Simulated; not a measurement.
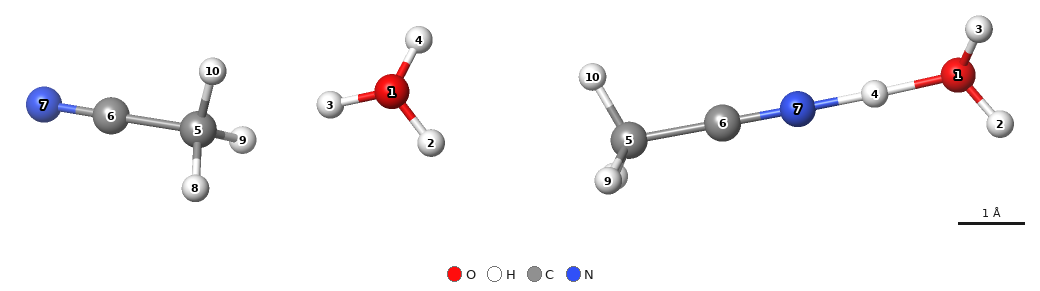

Two geometries of C$_{2}$H$_{6}$NO (charge +1) (coarse preliminary run), drawn at one scale. One is the start of a relaxation, the other its converged end. Style: ball-and-stick. Shown at a tilt.

The calculation used RKS PBE-D4/def2-SVP. Set-up: force threshold 0.03 eV/Å; at most 250 steps.

Which geometry has the lower energy?

The right one is the relaxed one. The atom that moves furthest after the best rigid fit is N7 (3.69 Å). Largest moves by element: N 3.69 Å, H 2.87 Å, C 1.47 Å, O 0.88 Å. Some distances before and after: H4–N7 5.874 → 1.190 Å, O1–H4 0.981 → 1.296 Å, O1–H3 1.017 → 0.979 Å, C6–N7 1.139 → 1.162 Å. New bonds form, among them: H4–N7 (5.87 → 1.19 Å). Among the angles between lasting bonds that change: H9–C5–H10 115.2° → 109.3°, H2–O1–H3 113.1° → 107.4°, C6–C5–H9 105.6° → 109.7°. Over 30 geometry steps the energy falls by 57.5 kcal/mol. The largest force component goes from 3.6 to 0.021 eV/Å.

The run behind this (10 atoms in its input) needed 22 s (wall time) on 4 threads of Arm Neoverse V1. The command was `dft run in.yaml --threads 4 --pin off --events-out ev --progress --plain --max-ram 9574MiB`. The host was shared, and the program was a development build.
